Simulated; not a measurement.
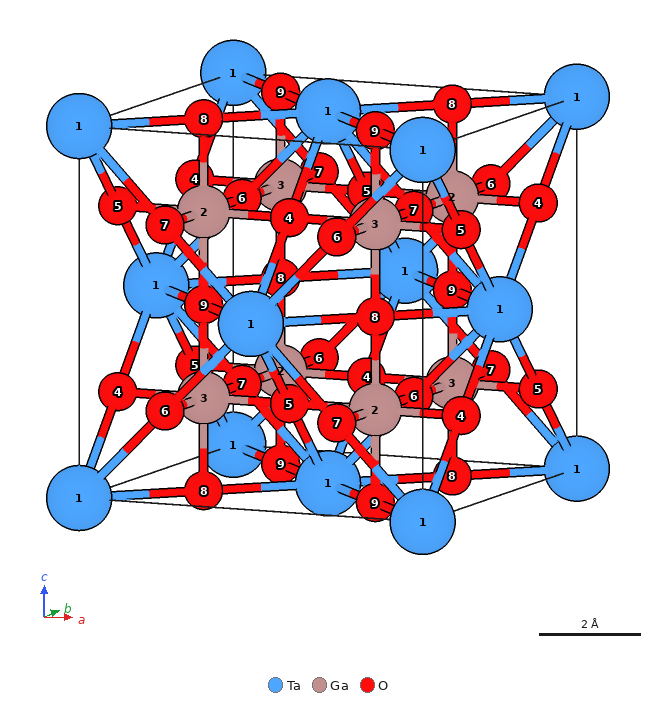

Figure 1. The input geometry (ball-and-stick view of the cell 4 times as large as that of the calculation, set on its symmetry axes, seen at an oblique angle; atoms are numbered from 1 in the order of the input).

# Single-point calculation, with input and output: TaGa₂O₆

TaGa₂O₆ (9 atoms in the cell), computed with DFT, PBE, plane waves, PAW, no spin polarisation.

The structure was made by a generator, so it may or may not be a known phase. Figures and captions count atoms from 1; the log counts them from 0 in places.

Input file
```yaml
crystal:
  lattice:
    - [0.0, 3.7448389004, 3.7448389004]
    - [3.7448389004, 0.0, 3.7448389004]
    - [3.7448389004, 3.7448389004, 0.0]
  atoms:
    - { symbol: Ta, position: [0.0, 0.0, 0.0] }
    - { symbol: Ga, position: [0.75, 0.75, 0.75] }
    - { symbol: Ga, position: [0.25, 0.25, 0.25] }
    - { symbol: O, position: [0.5, 0.0, 0.0] }
    - { symbol: O, position: [0.0, 0.5, 0.5] }
    - { symbol: O, position: [0.0, 0.5, 0.0] }
    - { symbol: O, position: [0.5, 0.0, 0.5] }
    - { symbol: O, position: [0.0, 0.0, 0.5] }
    - { symbol: O, position: [0.5, 0.5, 0.0] }
basis:
  ecutwfc: 420
kpoints:
  mp_grid: { grid: [8, 8, 8], shift: [0.5, 0.5, 0.5] }
hamiltonian:
  xc: pbe
scf:
  occupations: { method: gaussian, width: 0.1 }
output:
  forces: true
  eigenvalues: true
  stress: true
```

Hardware: 1 thread of Arm Neoverse V1, 24 GiB of memory available, shared host.

Launched with:
```bash
dft run input.yaml --threads 1 --pin off --max-ram 2048MiB --backend cpu --events-out ev --progress --plain --runs-dir out
```

Output
```
Warning: crystal.symmetry: narrowed to the stabiliser of the k-point mesh — unitary ops 48 → 12; excluded 36 operations that carry a point of the 8×8×8 mesh (shift [0.5, 0.5, 0.5]) off the mesh (the run samples exactly the mesh kpoints.mp_grid names, as under crystal.symmetry.detect: false, and its converged state has the mesh's symmetry, not the crystal's; ε∞, the Born charges and the force constants of a linear response (`dielectric:` by the response, `phonons.method: dfpt`) are averaged over those of the crystal's operations that the state keeps within a tolerance, where `mesh_tensors`, `unaveraged_element` or `gamma_mean_max_change_ev_ang2` stands beside them; a row that `dielectric.field_direction` solves alone is averaged likewise, with nothing beside; a Γ-centred mesh of equal divisions is mapped onto itself by every operation and keeps the whole group, as does a half-shifted one under kpoints.further_shifts: images)
Engine: dft, aarch64-unknown-linux-gnu
Pseudopotentials: kind: paw
Pseudopotential: Ta, paw, valence charge 13, recommended cutoff 420 eV (normal), Ta.paw
Pseudopotential: Ga, paw, valence charge 13, recommended cutoff 420 eV (normal), Ga.paw
Pseudopotential: O, paw, valence charge 6, recommended cutoff 420 eV (normal), O.paw
Functional definition: PBE
  parameter kappa = 0.804
  parameter beta = 0.06672455060314922
  exchange = pbe_x(kappa = kappa, mu = beta*pi^2/3)
  correlation = pbe_c(beta = beta)
Crystal: 9 atoms, lattice volume = 105.034 Å³
Basis set: ecut = 420 eV, 2085 PW (Γ), exchange–correlation on 72×72×72 points (8 copies of the dense FFT grid, shifted against one another)
Bands: 47, of which v1, the nominal top of the filled ones, is band 38 counted from 1 (37 counted from 0)
Symmetry: 12 space group operations
k-points: 60 of 512
Non-local potential: Ta, projectors of the file, l = 0: 3, l = 1: 2, l = 2: 2, l = 3: 1
Non-local potential: Ga, projectors of the file, l = 0: 2, l = 1: 2, l = 2: 3, l = 3: 1
Non-local potential: O, projectors of the file, l = 0: 2, l = 1: 2, l = 2: 1
PAW form: soft (Blöchl's): semilocal exchange-correlation on the pseudo side does not see the compensation charge
PAW one-centre angular grid: Ta, 590 points (default); XC on 64 Gauss nodes
PAW one-centre angular grid: Ga, 590 points (default); XC on 64 Gauss nodes
PAW one-centre angular grid: O, 110 points (default); XC on 64 Gauss nodes
Initial density: superposition of atomic densities (neutral atoms: chi_scale 0, normalization atom), corrected by the library's trained network
Initial wavefunctions: pseudopotential atomic-orbital guess
Functional: x = pbe(κ = 0.804, μ = 0.2195149727645171), c = pbe(β = 0.06672455060314922)
SCF iter   1: F=—  HF=-20895.399913 eV  |F-HF|=—  |Δ(HF+E_count)|=         —  Δρ=1.22e-2  dr2=1.50e-1  ethr=1.77e-3  ⟨swp⟩=6.7  Hψ=12062  notcnv=0
preconditioner: auto → LDOS  [metal: Δε(μ)=0.010 eV  Ē_g=12.464 eV  σ=0.100 eV  W_gap=0.06  n_scr=26 (ndim 8)  ℏωp=29.7 eV  f_vac=0.099  D(μ)=7.18/eV (n_scr^D=64)  β→1.0]
SCF iter   2: F=—  HF=-20895.473566 eV  |F-HF|=—  |Δ(HF+E_count)|=   7.37e-2  Δρ=2.44e-2  dr2=1.32e0  ethr=1.99e-4  ⟨swp⟩=2.0  Hψ=5329  notcnv=0  defer=196  recentre
SCF iter   3: F=—  HF=-20895.374565 eV  |F-HF|=—  |Δ(HF+E_count)|=   9.90e-2  Δρ=6.46e-3  dr2=4.53e-2  ethr=1.99e-4  ⟨swp⟩=2.0  Hψ=5188  notcnv=0  defer=196
SCF iter   4: F=—  HF=-20895.364920 eV  |F-HF|=—  |Δ(HF+E_count)|=   9.65e-3  Δρ=5.08e-4  dr2=4.19e-4  ethr=6.04e-5  ⟨swp⟩=2.3  Hψ=4661  notcnv=0  defer=191
SCF iter   5: F=—  HF=-20895.364958 eV  |F-HF|=—  |Δ(HF+E_count)|=   3.76e-5  Δρ=1.13e-4  dr2=1.36e-5  ethr=5.59e-7  ⟨swp⟩=1.1  Hψ=3011  notcnv=0  defer=178
SCF iter   6: F=—  HF=-20895.364981 eV  |F-HF|=—  |Δ(HF+E_count)|=   2.38e-5  Δρ=4.85e-5  dr2=2.42e-6  ethr=1.82e-8  ⟨swp⟩=2.0  Hψ=4192  notcnv=0  defer=178
SCF iter   7: F=—  HF=-20895.364981 eV  |F-HF|=—  |Δ(HF+E_count)|=   6.29e-7  Δρ=1.54e-5  dr2=1.02e-7  ethr=3.23e-9  ⟨swp⟩=2.3  Hψ=4432  notcnv=0  defer=178
SCF iter   8: F=-20895.364981 eV  HF=-20895.364981 eV  |F-HF|=3.57e-10  |Δ(HF+E_count)|=   3.97e-9  Δρ=1.98e-6  dr2=2.63e-9  ethr=1.33e-10  ⟨swp⟩=10.3  Hψ=11334  notcnv=0
SCF 1 converged in 8 iterations: F = -20895.364981 eV  dr2 = 2.63e-9
  greatest PAW one-centre occupation: 0.999 electrons in one spin orbital (limit 2), on the Ta atom at site 0 (counted from 0), in its partial waves of l = 0
```

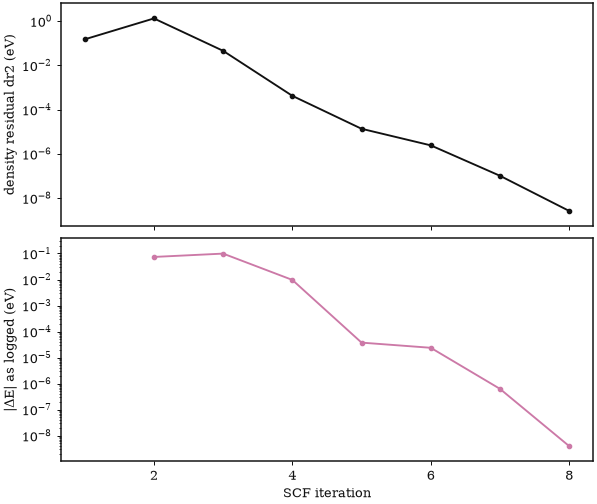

Figure 2. Convergence of the self-consistent field: density residual dr2 and size of the energy change against the SCF iteration. The residual comes down, with one marked jump up, by a factor of about 9, at step 2.

```
SCF converged after 8 iterations
Free energy (F): -20895.364981 eV
Harris-Foulkes:  -20895.364981 eV  (|F-HF|=3.57e-10)
Internal energy: -20895.327463 eV  (E = F + TS)
E sigma→0 (E₀):  -20895.346222 eV
Entropy (-TS):   -0.037518 eV (-4.169 meV/atom)
Fermi energy:    7.899223 eV
--- Per-component energies (eV) ---
  E_band       = -321.379082
  E_kinetic    = 1632.032733
  E_local      = -7130.899385  (includes V_loc(G=0)·N_el)
  E_nonlocal   = 1172.353721
  E_hartree    = 3029.445849
  E_xc         = -788.281429
  E_vxc        = -871.503222  (∫ρ·V_xc dr)
  E_paw        = -13341.353141  (= ΣΔE_a)
  E_vpaw       = -1182.270633  (= ΣTr[D̂ρ^β])
  E_aug_tail   = 0.014231  (compensation charges beyond the density's cutoff)
  E_ewald      = -5468.640042
  E_smearing   = -0.037518  (= −TS)
  E_closure    = -0.000000  (closes the sum)
  Σ components = -20895.364981   (vs F -20895.364981, Δ=0.00e0)
--- Forces (eV/Å), atoms counted from 1 ---
  atom   1  Ta     0.00000000     0.00000000    -0.00000000
  atom   2  Ga    -0.00025119    -0.00025119    -0.00025119
  atom   3  Ga     0.00025119     0.00025119     0.00025119
  atom   4  O      0.00000000     0.00000000     0.00000000
  atom   5  O      0.00000000     0.00000000     0.00000000
  atom   6  O      0.00000000    -0.00000000     0.00000000
  atom   7  O      0.00000000    -0.00000000    -0.00000000
  atom   8  O      0.00000000     0.00000000     0.00000000
  atom   9  O      0.00000000    -0.00000000    -0.00000000
  max |Σ_I F_I| component: 3.25e-19 eV/Å
--- Stress (GPa, compression-positive) ---
       -0.034219       0.005577       0.005577
        0.005577      -0.034219       0.005577
        0.005577       0.005577      -0.034219
  P = ⅓ Tr σ = -0.0342 GPa (-0.342 kbar)
--- Band table (eV; the first three rows and the last of 60) ---
  k-point 0: bands = ["-63.2528", "-29.3932", "-29.3928", "-29.3928", "-11.1594", "-9.2880", "-9.2646", "-9.2646", "-9.2447", "-9.2447", "-4.7381", "-4.7381", "-4.2931", "-4.2925", "-4.2925", "-4.1379", "-4.1379", "-4.1379", "-2.9985", "-2.9985", "-0.8398", "2.4254", "2.5108", "2.5108", "4.2567", "4.2898", "4.2898", "6.3871", "6.3871", "6.5046", "7.0577", "7.1447", "7.1447", "7.7103", "7.7103", "7.9856", "7.9856", "8.0995", "8.0995", "8.1023", "8.1408", "8.3130", "8.3130", "9.9099", "13.3816", "16.8416", "19.1975"]
  k-point 1: bands = ["-63.2528", "-29.3934", "-29.3930", "-29.3928", "-11.0776", "-9.4020", "-9.2667", "-9.2609", "-9.2472", "-9.2408", "-4.7076", "-4.6379", "-4.2894", "-4.2861", "-4.2802", "-4.1485", "-4.1431", "-4.1427", "-3.1873", "-3.0645", "-0.6244", "2.2862", "2.5732", "2.8151", "4.1418", "4.3407", "4.3619", "5.9070", "6.0848", "6.4507", "6.6845", "7.0832", "7.1529", "7.3349", "7.5705", "7.8221", "7.8849", "8.0549", "8.2465", "8.2848", "8.3103", "8.6972", "8.8703", "10.4308", "13.7804", "17.0322", "18.7844"]
  k-point 2: bands = ["-63.2528", "-29.3940", "-29.3933", "-29.3930", "-10.8819", "-9.6590", "-9.2681", "-9.2604", "-9.2430", "-9.2361", "-4.5828", "-4.4446", "-4.2759", "-4.2680", "-4.2581", "-4.1689", "-4.1581", "-4.1577", "-3.4952", "-3.2997", "-0.1425", "1.8926", "2.9969", "3.3368", "3.9064", "4.4918", "4.5035", "5.3073", "5.4315", "6.1009", "6.4962", "6.7388", "6.8786", "7.1951", "7.2058", "7.7286", "7.7644", "7.9434", "8.3625", "8.4290", "8.5163", "9.4127", "9.5814", "11.5041", "14.6139", "17.3143", "17.9737"]
  k-point 59: bands = ["-63.2528", "-29.3950", "-29.3934", "-29.3932", "-10.3577", "-10.2256", "-9.2798", "-9.2656", "-9.2408", "-9.2278", "-4.3094", "-4.2417", "-4.2310", "-4.2222", "-4.2041", "-4.2005", "-4.1890", "-4.1660", "-3.8367", "-3.7914", "0.9390", "1.3005", "3.4150", "3.8913", "4.1492", "4.3408", "4.4108", "4.8856", "4.9956", "5.5826", "5.8881", "5.9876", "6.5268", "7.0771", "7.2387", "7.4755", "7.6150", "7.7950", "8.4823", "8.7538", "8.8781", "10.1513", "10.1973", "13.2241", "15.9844", "16.7018", "17.5351"]
```

Summary

- outcome: converged
- space group (tolerance 0.01 Å): Fm-3m (225)
- electrons treated: 75
- free energy: −20895.3650 eV
- Fermi energy: 7.899 eV
- gap on the k-point mesh: none (metallic)
- pressure: −0.03 GPa
- largest force (length of the vector): under 0.001 eV/Å
- wall time: 19 s
- peak memory: 0.5 GiB

Remarks

Settings chosen away from the usual ones: kpoints.mp_grid.grid set to [8, 8, 8] (from [10, 10, 10]); kpoints.mp_grid.shift set to [0.5, 0.5, 0.5]. These settings are looser than, or depart from, a standard set-up, so the numbers are not reference values for this system. The program warns: the k-point mesh lowers the symmetry that the run can use. Spin–orbit coupling is left out, which matters for Ta. The cell holds an odd number of electrons but the run has no spin polarisation, so it comes out as a metal.
